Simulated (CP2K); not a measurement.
# Core excitations of fluoromethane at the F K edge

Fluoromethane (CH₃F) as a free molecule: its F 1s excitations, computed by linear-response time-dependent DFT in CP2K (PBE with 45 % exact exchange, aug-cc-pVTZ basis) at a relaxed geometry; the core level is corrected by the GW2X method. Each line is drawn as a Gaussian of 0.6 eV full width. The dashed line marks the ionisation threshold.

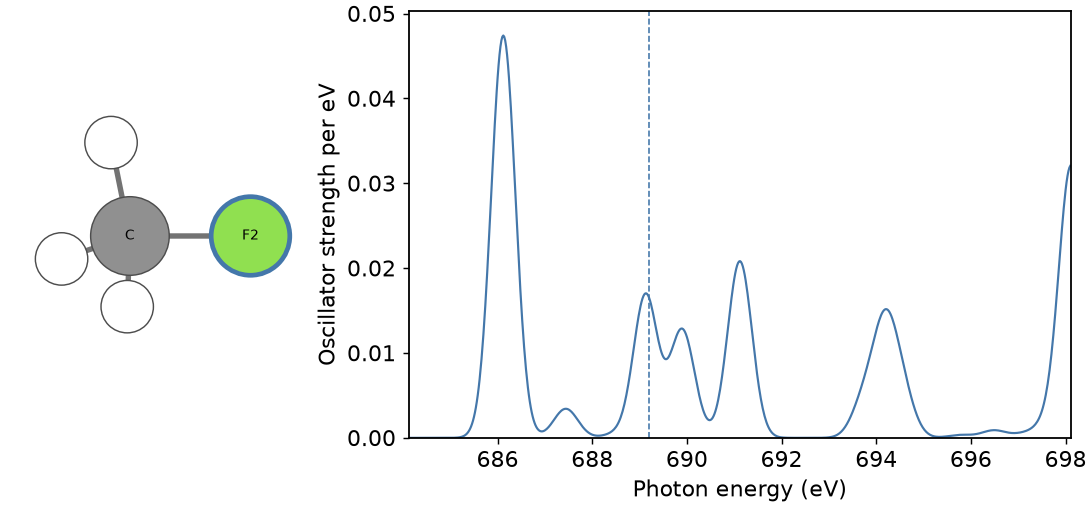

The first maximum lies at 686.1 eV, 3.1 eV below the threshold at 689.2 eV. Vibrations and relativity are left out; lines and thresholds can be off by up to about 3 eV. Lines above the threshold stand for a continuum and depend on the basis set.

Cost of the run (CP2K, core-level spectrum, PBEh(45%), all-electron, CH3F, 5 atoms, basis aug-cc-pVTZ): 17 s of wall time on 2 threads of Arm Neoverse V1, shared host.
